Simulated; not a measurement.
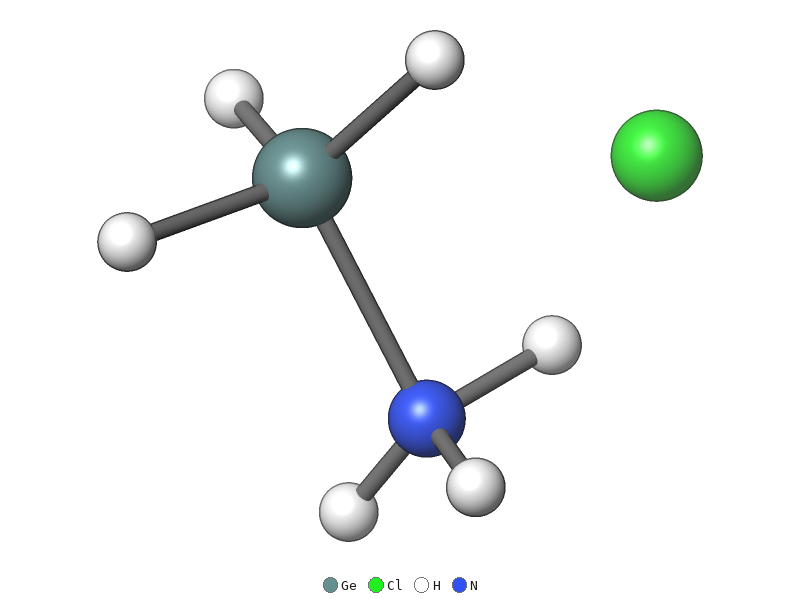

Source: calculation with the program.

The picture shows a molecular structure as a ball-and-stick model. Every bond is drawn as one stick, whatever its order.

Geometry: start.

What does the picture show?

The species is ClGeH6N. Judged by distances it falls into 2 fragments: GeH6N, Cl. Coordination, clear cases only: 1 Ge tetrahedral.

Run time: the PBE0-D4/def2-SVP run behind this (9 atoms in its input) took 2.2 min on 4 threads of AMD EPYC. The host was shared, so the time is rough. The program was a development build.
